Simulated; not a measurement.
# Sc3SnC: one candidate structure, part 2 of 3

Aim: relax Sc3SnC from this start, tetragonal perovskite type (P4mm, No. 99), and see where it ends.

DFT PBE, scalar-relativistic, plane waves, PAW. The steps go on from the part before.

**3. A loose first relaxation**

File input.yaml:

```yaml
crystal:
  lattice:
    - [4.4005812535, 0.0, 0.0]
    - [0.0, 4.4005812535, 0.0]
    - [0.0, 0.0, 4.455726382]
  atoms:
    - { symbol: Sc, position: [0.5, 0.5, 0.975] }
    - { symbol: Sc, position: [0.0, 0.5, 0.485] }
    - { symbol: Sc, position: [0.5, 0.0, 0.485] }
    - { symbol: Sn, position: [0.5, 0.5, 0.515] }
    - { symbol: C, position: [0.0, 0.0, 0.0] }
basis:
  ecutwfc: 420
kpoints:
  mp_grid: { grid: [4, 4, 4] }
hamiltonian:
  xc: pbe
scf:
  occupations: { method: gaussian, width: 0.1 }
  lower_state_search: "off"
output:
  forces: true
  stress: true
  eigenvalues: true
relax:
  adjacent_minimum: "off"
  f_tol: 0.04
  max_steps: 70
  cell: { stress_tol: 0.4 }
```

Run with:

```bash
dft run input.yaml --threads 1 --pin off --max-ram 2560MiB --backend cpu --events-out ev --progress --plain --runs-dir out
```

Log:

```text
Warning: RAYON_NUM_THREADS=1 ignored (pool sized by the plan → 1); use --threads N
Engine: dft, aarch64-unknown-linux-gnu
Pseudopotentials: kind: paw
Pseudopotential: Sc, paw, valence charge 11, recommended cutoff 420 eV (normal), Sc.paw
Pseudopotential: Sn, paw, valence charge 14, recommended cutoff 420 eV (normal), Sn.paw
Pseudopotential: C, paw, valence charge 4, recommended cutoff 420 eV (normal), C.paw
Functional definition: PBE
  parameter kappa = 0.804
  parameter beta = 0.06672455060314922
  exchange = pbe_x(kappa = kappa, mu = beta*pi^2/3)
  correlation = pbe_c(beta = beta)
Crystal: 5 atoms, lattice volume = 86.286 Å³
Basis set: ecut = 420 eV, 1743 PW (Γ), exchange–correlation on 60×60×60 points (8 copies of the dense FFT grid, shifted against one another)
Bands: 31, of which v1, the nominal top of the filled ones, is band 26 counted from 1 (25 counted from 0)
Symmetry: 8 space group operations
Space group: P4mm (ITA 99), of the structure as read, at distance tolerance 4.4e-5 Å
k-points: 18 of 64 (time reversal used)
Non-local potential: Sc, projectors of the file, l = 0: 3, l = 1: 2, l = 2: 3, l = 3: 1
Non-local potential: Sn, projectors of the file, l = 0: 2, l = 1: 2, l = 2: 2, l = 3: 2
Non-local potential: C, projectors of the file, l = 0: 2, l = 1: 2, l = 2: 1
PAW form: soft (Blöchl's): semilocal exchange-correlation on the pseudo side does not see the compensation charge
PAW one-centre angular grid: Sc, 590 points (default); XC on 64 Gauss nodes
PAW one-centre angular grid: Sn, 590 points (default); XC on 64 Gauss nodes
PAW one-centre angular grid: C, 110 points (default); XC on 64 Gauss nodes
Initial density: superposition of atomic densities (neutral atoms: chi_scale 0, normalization atom), corrected by the library's trained network
Initial wavefunctions: pseudopotential atomic-orbital guess
Functional: x = pbe(κ = 0.804, μ = 0.2195149727645171), c = pbe(β = 0.06672455060314922)
SCF iter   1: F=—  HF=-12666.643108 eV  |F-HF|=—  |Δ(HF+E_count)|=         —  Δρ=1.13e-2  dr2=3.13e-1  ethr=1.77e-3  ⟨swp⟩=5.6  Hψ=2168  notcnv=0
preconditioner: auto → Resta (q_TF=auto, 2.499 Å⁻¹)  ε∞=12.6  [insulator: Δε(μ)=0.176 eV  Ē_g=4.830 eV  σ=0.100 eV  W_gap=0.74  n_scr=26 (ndim 8)  ℏωp=16.5 eV  f_vac=0.000  D(μ)=1.80/eV (n_scr^D=6)  ε∞_Penn≈12.6]
SCF iter   2: F=—  HF=-12666.602457 eV  |F-HF|=—  |Δ(HF+E_count)|=   4.07e-2  Δρ=6.07e-3  dr2=4.20e-2  ethr=6.13e-4  ⟨swp⟩=2.2  Hψ=807  notcnv=0  defer=11
preconditioner: auto → Kerker (q_TF=auto, 2.499 Å⁻¹)  [metal: Δε(μ)=0.064 eV  Ē_g=4.752 eV  σ=0.100 eV  W_gap=0.34  n_scr=26 (ndim 8)  ℏωp=16.5 eV  f_vac=0.000  D(μ)=1.98/eV (n_scr^D=18)]
SCF iter   3: F=—  HF=-12666.597641 eV  |F-HF|=—  |Δ(HF+E_count)|=   4.82e-3  Δρ=3.21e-3  dr2=2.10e-2  ethr=8.23e-5  ⟨swp⟩=1.9  Hψ=650  notcnv=0  defer=11
SCF iter   4: F=—  HF=-12666.593525 eV  |F-HF|=—  |Δ(HF+E_count)|=   4.12e-3  Δρ=1.18e-3  dr2=2.42e-3  ethr=4.11e-5  ⟨swp⟩=2.0  Hψ=663  notcnv=0  defer=11
SCF iter   5: F=—  HF=-12666.592812 eV  |F-HF|=—  |Δ(HF+E_count)|=   7.12e-4  Δρ=2.89e-4  dr2=1.09e-4  ethr=4.74e-6  ⟨swp⟩=2.0  Hψ=792  notcnv=0  defer=11
SCF iter   6: F=—  HF=-12666.592811 eV  |F-HF|=—  |Δ(HF+E_count)|=   1.44e-6  Δρ=1.10e-4  dr2=1.63e-5  ethr=2.14e-7  ⟨swp⟩=2.7  Hψ=925  notcnv=0  defer=11
SCF iter   7: F=—  HF=-12666.592764 eV  |F-HF|=—  |Δ(HF+E_count)|=   4.64e-5  Δρ=4.96e-5  dr2=3.19e-6  ethr=3.19e-8  ⟨swp⟩=2.1  Hψ=841  notcnv=0  defer=12
SCF iter   8: F=—  HF=-12666.592764 eV  |F-HF|=—  |Δ(HF+E_count)|=   3.06e-8  Δρ=1.26e-5  dr2=1.77e-7  ethr=6.25e-9  ⟨swp⟩=2.0  Hψ=630  notcnv=0  defer=12
SCF iter   9: F=-12666.592764 eV  HF=-12666.592764 eV  |F-HF|=1.22e-9  |Δ(HF+E_count)|=   2.59e-8  Δρ=3.02e-6  dr2=7.02e-9  ethr=1.96e-10  ⟨swp⟩=8.3  Hψ=2134  notcnv=0
SCF 1 converged in 9 iterations: F = -12666.592764 eV  dr2 = 7.02e-9
relax step   1: F+E_penalty+E_count = -12666.59276432 eV  Δ(F+E_penalty+E_count) = +0.000e0 eV  max|allowed force component| = 1.062e1 eV/Å  Δτ_max = 0.0000 Å  P = +66.295 GPa  Ω = 86.286 Å³  (9 SCF iters, dr2 threshold 1.00e-7 eV, accepted)
[... from here on, the SCF cycles and remarks between the steps are left out ...]
relax step   2: F+E_penalty+E_count = -12671.36698607 eV  Δ(F+E_penalty+E_count) = -4.774e0 eV  max|allowed force component| = 2.670e0 eV/Å  Δτ_max = 0.1442 Å  P = +35.764 GPa  Ω = 99.506 Å³  energy of the carried Pulay correction = -1.062e-2 eV  (7 SCF iters, dr2 threshold 5.00e-7 eV, accepted)
relax step   3: F+E_penalty+E_count = -12673.61176095 eV  Δ(F+E_penalty+E_count) = -2.245e0 eV  max|allowed force component| = 1.647e0 eV/Å  Δτ_max = 0.0706 Å  P = +18.526 GPa  Ω = 112.976 Å³  energy of the carried Pulay correction = -2.000e-2 eV  (9 SCF iters, dr2 threshold 5.00e-7 eV, accepted)
relax step   4: F+E_penalty+E_count = -12675.07218585 eV  Δ(F+E_penalty+E_count) = -1.460e0 eV  max|allowed force component| = 1.257e0 eV/Å  Δτ_max = 0.1930 Å  P = +6.215 GPa  Ω = 128.541 Å³  energy of the carried Pulay correction = -2.940e-2 eV  (8 SCF iters, dr2 threshold 5.00e-7 eV, accepted)
relax step   5: F+E_penalty+E_count = -12676.04452791 eV  Δ(F+E_penalty+E_count) = -9.723e-1 eV  max|allowed force component| = 1.644e0 eV/Å  Δτ_max = 0.1964 Å  P = +1.810 GPa  Ω = 135.163 Å³  energy of the carried Pulay correction = -3.302e-2 eV  (8 SCF iters, dr2 threshold 5.00e-7 eV, accepted)
relax step   6: F+E_penalty+E_count = -12677.32867140 eV  Δ(F+E_penalty+E_count) = -1.284e0 eV  max|allowed force component| = 2.054e0 eV/Å  Δτ_max = 0.1867 Å  P = -2.024 GPa  Ω = 139.533 Å³  energy of the carried Pulay correction = -3.529e-2 eV  (8 SCF iters, dr2 threshold 5.00e-7 eV, accepted)
relax step   7: F+E_penalty+E_count = -12678.30408718 eV  Δ(F+E_penalty+E_count) = -9.754e-1 eV  max|allowed force component| = 1.623e0 eV/Å  Δτ_max = 0.1951 Å  P = -2.315 GPa  Ω = 138.522 Å³  energy of the carried Pulay correction = -3.477e-2 eV  (9 SCF iters, dr2 threshold 5.00e-7 eV, accepted)
relax step   8: F+E_penalty+E_count = -12678.92041324 eV  Δ(F+E_penalty+E_count) = -6.163e-1 eV  max|allowed force component| = 4.252e-1 eV/Å  Δτ_max = 0.1950 Å  P = -1.135 GPa  Ω = 135.593 Å³  energy of the carried Pulay correction = -3.324e-2 eV  (9 SCF iters, dr2 threshold 5.00e-7 eV, accepted)
relax step   9: F+E_penalty+E_count = -12679.06432415 eV  Δ(F+E_penalty+E_count) = -1.439e-1 eV  max|allowed force component| = 8.566e-1 eV/Å  Δτ_max = 0.0896 Å  P = -1.505 GPa  Ω = 133.585 Å³  energy of the carried Pulay correction = -3.217e-2 eV  (8 SCF iters, dr2 threshold 5.00e-7 eV, accepted)
relax step  10: F+E_penalty+E_count = -12678.99917537 eV  Δ(F+E_penalty+E_count) = +6.515e-2 eV  max|allowed force component| = 9.903e-1 eV/Å  Δτ_max = 0.1912 Å  P = +6.002 GPa  Ω = 123.860 Å³  energy of the carried Pulay correction = -2.672e-2 eV  (9 SCF iters, dr2 threshold 5.00e-7 eV, rejected (line search))
relax step  11: F+E_penalty+E_count = -12679.26831916 eV  Δ(F+E_penalty+E_count) = -2.040e-1 eV  max|allowed force component| = 3.217e-1 eV/Å  Δτ_max = 0.0950 Å  P = -0.524 GPa  Ω = 131.547 Å³  energy of the carried Pulay correction = -3.107e-2 eV  (11 SCF iters, accepted)
relax step  12: F+E_penalty+E_count = -12679.32378257 eV  Δ(F+E_penalty+E_count) = -5.546e-2 eV  max|allowed force component| = 3.966e-1 eV/Å  Δτ_max = 0.0369 Å  P = +0.362 GPa  Ω = 127.952 Å³  energy of the carried Pulay correction = -2.907e-2 eV  (8 SCF iters, dr2 threshold 5.00e-7 eV, accepted)
relax step  13: F+E_penalty+E_count = -12679.34200649 eV  Δ(F+E_penalty+E_count) = -1.822e-2 eV  max|allowed force component| = 1.005e-1 eV/Å  Δτ_max = 0.0397 Å  P = +0.371 GPa  Ω = 126.250 Å³  energy of the carried Pulay correction = -2.810e-2 eV  (8 SCF iters, dr2 threshold 5.00e-7 eV, accepted)
relax step  14: F+E_penalty+E_count = -12679.34437519 eV  Δ(F+E_penalty+E_count) = -2.369e-3 eV  max|allowed force component| = 5.983e-2 eV/Å  Δτ_max = 0.0280 Å  P = -0.510 GPa  Ω = 126.264 Å³  energy of the carried Pulay correction = -2.811e-2 eV  (8 SCF iters, dr2 threshold 5.00e-7 eV, accepted)
relax step  15: F+E_penalty+E_count = -12679.34629175 eV  Δ(F+E_penalty+E_count) = -1.917e-3 eV  max|allowed force component| = 1.216e-2 eV/Å  Δτ_max = 0.0040 Å  P = +0.049 GPa  Ω = 125.418 Å³  energy of the carried Pulay correction = -2.762e-2 eV  (7 SCF iters, dr2 threshold 5.00e-7 eV, accepted)
relax step  16: F+E_penalty+E_count = -12679.81618329 eV  Δ(F+E_penalty+E_count) = -4.699e-1 eV  max|allowed force component| = 1.338e-2 eV/Å  Δτ_max = 0.0000 Å  P = +4.033 GPa  Ω = 125.418 Å³  stress off target by 1.01e1 GPa  SCF on the basis re-selected at this cell (its energy is not comparable with the rows above)  (10 SCF iters)
relax step  17: F+E_penalty+E_count = -12680.06933390 eV  Δ(F+E_penalty+E_count) = -2.532e-1 eV  max|allowed force component| = 7.297e-2 eV/Å  Δτ_max = 0.0268 Å  P = +2.966 GPa  Ω = 127.218 Å³  energy of the carried Pulay correction = -7.327e-4 eV  (9 SCF iters, dr2 threshold 5.00e-7 eV, accepted)
relax step  18: F+E_penalty+E_count = -12680.29730842 eV  Δ(F+E_penalty+E_count) = -2.280e-1 eV  max|allowed force component| = 2.886e-2 eV/Å  Δτ_max = 0.0318 Å  P = +1.712 GPa  Ω = 129.194 Å³  energy of the carried Pulay correction = -1.592e-3 eV  (8 SCF iters, dr2 threshold 5.00e-7 eV, accepted)
relax step  19: F+E_penalty+E_count = -12680.49022510 eV  Δ(F+E_penalty+E_count) = -1.929e-1 eV  max|allowed force component| = 2.004e-1 eV/Å  Δτ_max = 0.0348 Å  P = +1.099 GPa  Ω = 129.332 Å³  energy of the carried Pulay correction = -1.691e-3 eV  (8 SCF iters, dr2 threshold 5.00e-7 eV, accepted)
relax step  20: F+E_penalty+E_count = -12680.69021717 eV  Δ(F+E_penalty+E_count) = -2.000e-1 eV  max|allowed force component| = 5.816e-1 eV/Å  Δτ_max = 0.0502 Å  P = +0.255 GPa  Ω = 128.192 Å³  energy of the carried Pulay correction = -1.248e-3 eV  (9 SCF iters, dr2 threshold 5.00e-7 eV, accepted)
relax step  21: F+E_penalty+E_count = -12680.97513609 eV  Δ(F+E_penalty+E_count) = -2.849e-1 eV  max|allowed force component| = 8.331e-1 eV/Å  Δτ_max = 0.0597 Å  P = -0.333 GPa  Ω = 125.340 Å³  energy of the carried Pulay correction = -1.675e-4 eV  (9 SCF iters, dr2 threshold 5.00e-7 eV, accepted)
relax step  22: F+E_penalty+E_count = -12681.25602916 eV  Δ(F+E_penalty+E_count) = -2.809e-1 eV  max|allowed force component| = 6.320e-1 eV/Å  Δτ_max = 0.0546 Å  P = -0.693 GPa  Ω = 121.410 Å³  energy of the carried Pulay correction = +1.144e-3 eV  (8 SCF iters, dr2 threshold 5.00e-7 eV, accepted)
relax step  23: F+E_penalty+E_count = -12681.40392490 eV  Δ(F+E_penalty+E_count) = -1.479e-1 eV  max|allowed force component| = 2.871e-1 eV/Å  Δτ_max = 0.0320 Å  P = -1.833 GPa  Ω = 119.900 Å³  energy of the carried Pulay correction = +1.567e-3 eV  (8 SCF iters, dr2 threshold 5.00e-7 eV, accepted)
relax step  24: F+E_penalty+E_count = -12681.45894037 eV  Δ(F+E_penalty+E_count) = -5.502e-2 eV  max|allowed force component| = 6.659e-1 eV/Å  Δτ_max = 0.0645 Å  P = +0.902 GPa  Ω = 109.552 Å³  energy of the carried Pulay correction = +3.997e-3 eV  (10 SCF iters, dr2 threshold 5.00e-7 eV, accepted)
relax step  25: F+E_penalty+E_count = -12681.49455523 eV  Δ(F+E_penalty+E_count) = -3.561e-2 eV  max|allowed force component| = 5.342e-1 eV/Å  Δτ_max = 0.0397 Å  P = +0.276 GPa  Ω = 112.261 Å³  energy of the carried Pulay correction = +3.480e-3 eV  (7 SCF iters, dr2 threshold 5.00e-7 eV, accepted)
relax step  26: F+E_penalty+E_count = -12681.49830299 eV  Δ(F+E_penalty+E_count) = -3.748e-3 eV  max|allowed force component| = 2.728e-1 eV/Å  Δτ_max = 0.0312 Å  P = -1.215 GPa  Ω = 113.527 Å³  energy of the carried Pulay correction = +3.197e-3 eV  (7 SCF iters, dr2 threshold 5.00e-7 eV, accepted)
relax step  27: F+E_penalty+E_count = -12681.51032133 eV  Δ(F+E_penalty+E_count) = -1.202e-2 eV  max|allowed force component| = 5.786e-2 eV/Å  Δτ_max = 0.0089 Å  P = +0.654 GPa  Ω = 110.357 Å³  energy of the carried Pulay correction = +3.865e-3 eV  (8 SCF iters, dr2 threshold 5.00e-7 eV, accepted)
relax step  28: F+E_penalty+E_count = -12681.51321922 eV  Δ(F+E_penalty+E_count) = -2.898e-3 eV  max|allowed force component| = 3.993e-2 eV/Å  Δτ_max = 0.0042 Å  P = -0.002 GPa  Ω = 111.208 Å³  energy of the carried Pulay correction = +3.690e-3 eV  (6 SCF iters, dr2 threshold 5.00e-7 eV, accepted)
relax step  29: F+E_penalty+E_count = -12681.59982865 eV  Δ(F+E_penalty+E_count) = -8.661e-2 eV  max|allowed force component| = 4.212e-2 eV/Å  Δτ_max = 0.0000 Å  P = +0.967 GPa  Ω = 111.208 Å³  stress off target by 2.69e0 GPa  SCF on the basis re-selected at this cell (its energy is not comparable with the rows above)  (8 SCF iters)
relax step  30: F+E_penalty+E_count = -12681.61396779 eV  Δ(F+E_penalty+E_count) = -1.414e-2 eV  max|allowed force component| = 1.032e-2 eV/Å  Δτ_max = 0.0083 Å  P = +0.039 GPa  Ω = 112.987 Å³  energy of the carried Pulay correction = -7.326e-4 eV  (7 SCF iters, dr2 threshold 5.00e-7 eV, accepted)
relax step  31: F+E_penalty+E_count = -12681.61472538 eV  Δ(F+E_penalty+E_count) = -7.576e-4 eV  max|allowed force component| = 1.019e-2 eV/Å  Δτ_max = 0.0000 Å  P = +0.045 GPa  Ω = 112.987 Å³  stress off target by 3.81e-1 GPa  SCF on the basis re-selected at this cell (its energy is not comparable with the rows above)  (5 SCF iters)
basis re-selected at this cell: Δ(F+E_penalty+E_count) = -7.576e-4 eV, ΔP = +0.006 GPa vs the last step (what re-selecting the basis moved, of the pressure what is left beyond the Pulay correction that the steps carried, after the strain that the cell walked since its last selection, with what the two solves' SCF thresholds leave and, on support functions, any second-order correction that the steps lacked; it is no measure of the basis error at this ecutwfc). This SCF's stress stands 3.81e-1 GPa from its target on what of the cell is left free (relax.cell.stress_tol is 4.00e-1 GPa) and its largest allowed force component is 1.02e-2 eV/Å (relax.f_tol is 4.00e-2 eV/Å): within both
SCF converged after 5 iterations
Free energy (F): -12681.614725 eV
Harris-Foulkes:  -12681.614725 eV  (|F-HF|=1.71e-9)
Internal energy: -12681.590833 eV  (E = F + TS)
E sigma→0 (E₀):  -12681.602779 eV
Entropy (-TS):   -0.023893 eV (-4.779 meV/atom)
Fermi energy:    8.824077 eV
--- Per-component energies (eV) ---
  E_band       = -616.228590
  E_kinetic    = 1059.493682
  E_local      = -4434.598517  (includes V_loc(G=0)·N_el)
  E_nonlocal   = 245.485808
  E_hartree    = 1884.593257
  E_xc         = -744.051408
  E_vxc        = -543.793992  (∫ρ·V_xc dr)
  E_paw        = -7102.980768  (= ΣΔE_a)
  E_vpaw       = -712.003339  (= ΣTr[D̂ρ^β])
  E_aug_tail   = 0.000037  (compensation charges beyond the density's cutoff)
  E_ewald      = -3589.532924
  E_smearing   = -0.023893  (= −TS)
  E_closure    = 0.000000  (closes the sum)
  Σ components = -12681.614725   (vs F -12681.614725, Δ=0.00e0)
--- Forces (eV/Å), atoms counted from 1 ---
  atom   1  Sc     0.00000000     0.00000000     0.00550156
  atom   2  Sc    -0.00000000    -0.00000000     0.00588876
  atom   3  Sc     0.00000000     0.00000000     0.00588876
  atom   4  Sn     0.00000000     0.00000000    -0.01019885
  atom   5  C      0.00000000     0.00000000    -0.00712217
  max |Σ_I F_I| component: 4.19e-5 eV/Å
--- Stress (GPa, compression-positive) ---
       -0.123077      -0.000000      -0.000000
       -0.000000      -0.123077      -0.000000
       -0.000000      -0.000000       0.381136
  P = ⅓ Tr σ = 0.0450 GPa (0.450 kbar)
--- Band table (eV; the first three rows and the last of 18) ---
  k-point 0: bands = ["-41.4485", "-40.2608", "-39.9150", "-20.0867", "-20.0867", "-19.9872", "-19.3230", "-19.3230", "-18.8896", "-18.5945", "-18.3525", "-18.3525", "-12.0658", "-12.0167", "-11.9687", "-11.9687", "-11.9639", "-1.1621", "1.1612", "4.8462", "5.9076", "6.6049", "6.6049", "7.5403", "8.3136", "8.7649", "10.0119", "10.1497", "10.1497", "10.7869", "10.9691"]
[... 3 lines left out ...]
--- Relaxed structure (28 steps of the walk, 27 accepted, 3 SCFs on fresh bases) ---
  F+E_penalty+E_count = -12681.61472538 eV   max|allowed force component| = 1.019e-2 eV/Å   (the final SCF, on the basis selected at the relaxed cell)
  cell:  # Å, volume = 112.9875 Å³
    - [3.818443172374804, 1.5343613473109682e-33, 3.07831245304263e-32]
    - [1.5343613473109682e-33, 3.818443172374804, 0.0]
    - [3.116887797072733e-32, 0.0, 7.749214946969528]
  atoms:
    - { symbol: Sc, position: [0.49999999999999994, 0.49999999999999994, 1.0182043284121018] }
    - { symbol: Sc, position: [2.7801940850402962e-33, 0.49999999999999994, 0.3219452284456677] }
    - { symbol: Sc, position: [0.49999999999999994, 1.0559859688472245e-66, 0.3219452284456677] }
    - { symbol: Sn, position: [0.49999999999999994, 0.49999999999999994, 0.6423021377517857] }
    - { symbol: C, position: [4.422078677273117e-33, -6.588873714519077e-83, 0.15560307694477615] }
```

Run time: 3.9 min. Hardware: 1 thread of Arm Neoverse V2, shared host; peak memory 0.38 GiB.

Relaxation path:

```
step  E - E(step 1) (eV/cell)  largest force component (eV/Å)  pressure (GPa)  volume (Å³)
   1                   0.0000                         10.6238           66.30        86.29
   2                  -4.7742                          2.6697           35.76        99.51
   3                  -7.0190                          1.6466           18.53       112.98
   4                  -8.4794                          1.2565            6.21       128.54
   5                  -9.4518                          1.6440            1.81       135.16
   6                 -10.7359                          2.0543           -2.02       139.53
   7                 -11.7113                          1.6227           -2.32       138.52
   8                 -12.3276                          0.4252           -1.14       135.59
   9                 -12.4716                          0.8566           -1.50       133.59
  10                 -12.4064                          0.9903            6.00       123.86
  11                 -12.6756                          0.3217           -0.52       131.55
  12                 -12.7310                          0.3966            0.36       127.95
  13                 -12.7492                          0.1005            0.37       126.25
  14                 -12.7516                          0.0598           -0.51       126.26
  15                 -12.7535                          0.0122            0.05       125.42
  16                 -13.2234                          0.0134            4.03       125.42
  17                 -13.4766                          0.0730            2.97       127.22
  18                 -13.7045                          0.0289            1.71       129.19
  19                 -13.8975                          0.2004            1.10       129.33
  20                 -14.0975                          0.5816            0.26       128.19
  21                 -14.3824                          0.8331           -0.33       125.34
  22                 -14.6633                          0.6320           -0.69       121.41
  23                 -14.8112                          0.2871           -1.83       119.90
  24                 -14.8662                          0.6659            0.90       109.55
  25                 -14.9018                          0.5342            0.28       112.26
  26                 -14.9055                          0.2728           -1.22       113.53
  27                 -14.9176                          0.0579            0.65       110.36
  28                 -14.9205                          0.0399            0.00       111.21
  29                 -15.0071                          0.0421            0.97       111.21
  30                 -15.0212                          0.0103            0.04       112.99
  31                 -15.0220                          0.0102            0.04       112.99
```

Step 1 is the start. Steps 16, 29, 31 each repeat the geometry before them on a plane-wave basis chosen anew, so the energy can jump there without any move. Step 10 was tried and not accepted.

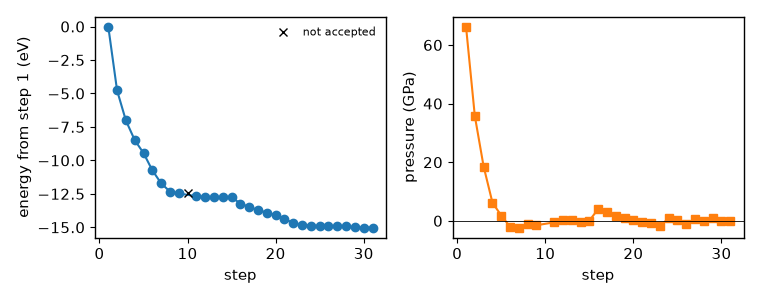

Energy and pressure along the relaxation.

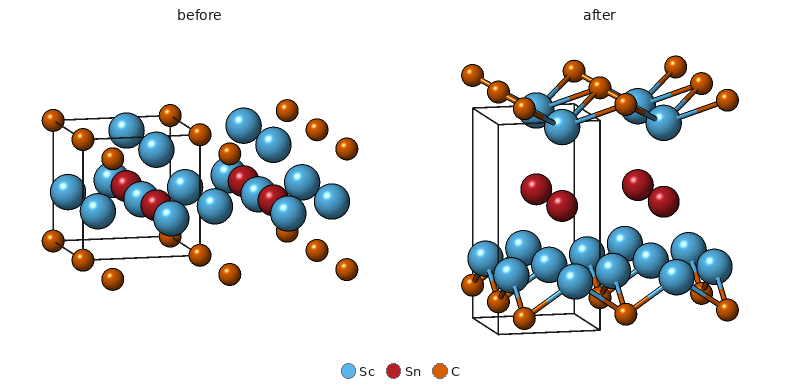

The structure before (left) and after (right) the relaxation, drawn at the same scale.

|  | before | after | change |
| --- | --- | --- | --- |
| a (Å) | 4.401 | 3.818 | -13.2 % |
| b (Å) | 4.401 | 3.818 | -13.2 % |
| c (Å) | 4.456 | 7.749 | +73.9 % |
| volume (Å³/atom) | 17.26 | 22.60 | +30.9 % |
| shortest distance (Å) | 2.050 | 2.304 | +12.4 % |
| space group (0.01 Å) | P4mm | P4mm | same |

Forces and stress were held to the start's 8 operations: a distortion of lower symmetry was not tested.

(Part 2 of 3 ends here.)
